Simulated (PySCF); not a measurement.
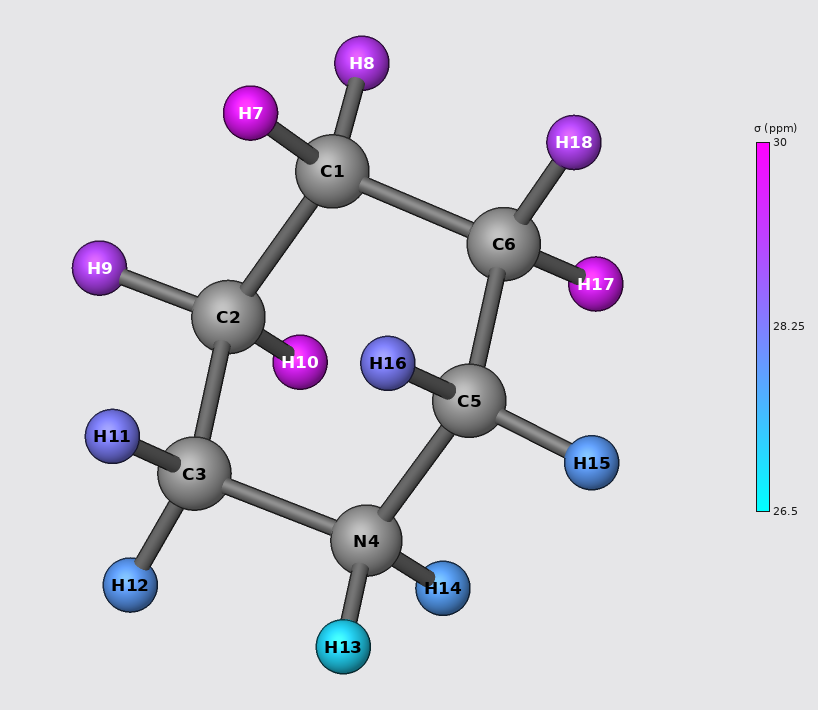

Atoms are coloured by their isotropic NMR shieldings (H only, the others grey). State: charge +1, singlet. Computed geometry: PBE0-D3(BJ)/def2-SVP optimisation. No frequency run is at hand to confirm it as a minimum. Properties computed with GIAO B97-2/pcSseg-1 NMR shielding, non-relativistic, gas phase (PySCF 2.14.0).

Give the isotropic NMR shieldings of the H atoms atom by atom.

```
atom  σ (ppm)
  H7    29.68
  H8    29.15
  H9    29.05
 H10    29.58
 H11    28.25
 H12    27.81
 H13    26.98
 H14    27.73
 H15    27.81
 H16    28.25
 H17    29.58
 H18    29.05
```

Cost: the B97-2/pcSseg-1 NMR shielding run behind this (18 atoms in its input) took 15 s of wall time on one thread (processor not recorded).
